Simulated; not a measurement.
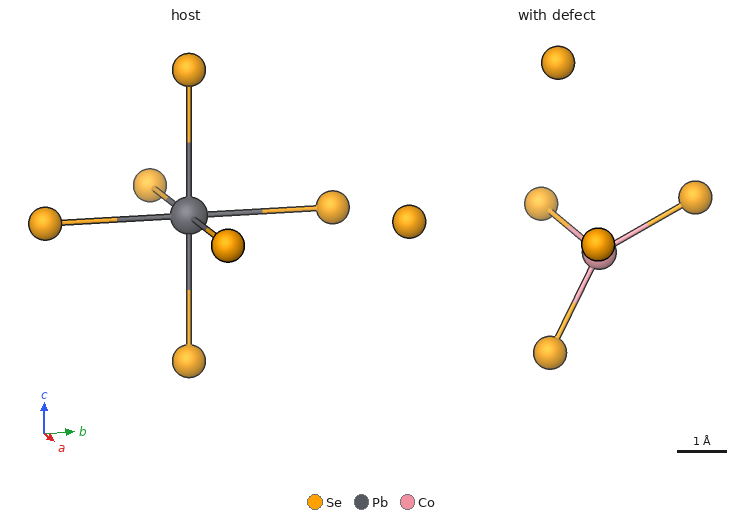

Left: perfect PbSe. Right: the same region with one point defect, after relaxing the atoms in a supercell of 64 sites. Style: ball-and-stick. Shown: the atoms within 3.3 Å of one point, slightly off an axis.

All numbers below come from DFT, PBEsol, PAW, plane waves. (plane-wave cutoff 420 eV; k-point mesh 1 × 1 × 1; mesh shifted by (0.25, 0.25, 0.25); no spin polarisation) Fermi-Dirac smearing of 0.01 eV. A uniform background neutralises the charged cell. The axes drawn are those of the host's conventional cell.

What kind of defect was made?

Answer. A lead atom is replaced by cobalt.

The charge state of the cell is −1.

How does the lattice respond?

Answer. In the host the Pb atom has 6 Se at 3.05 Å; the Co atom ends with 4 Se at 2.30 to 2.43 Å. Of the host's atoms, a selenium atom moves furthest from its site, by 1.00 Å. The Co atom itself moves 1.15 Å from where it was put.

Limits of the set-up: an element that often carries a moment was run without spin polarisation; the cell is charged, on a uniform background, and energies carry no finite-size correction.

Run time: the PBEsol relaxation behind this (64 atoms in its input) took 26 s of wall time on one NVIDIA GB200 GPU, with 8 threads of Arm Neoverse V2. Launch command: `dft run in.yaml --threads 8 --pin off --max-ram 118750MiB --runs-dir r --events-out ev --progress --plain --backend cuda --devices 0, --max-vram 170GiB`. The machine was shared, and the program was a development build.
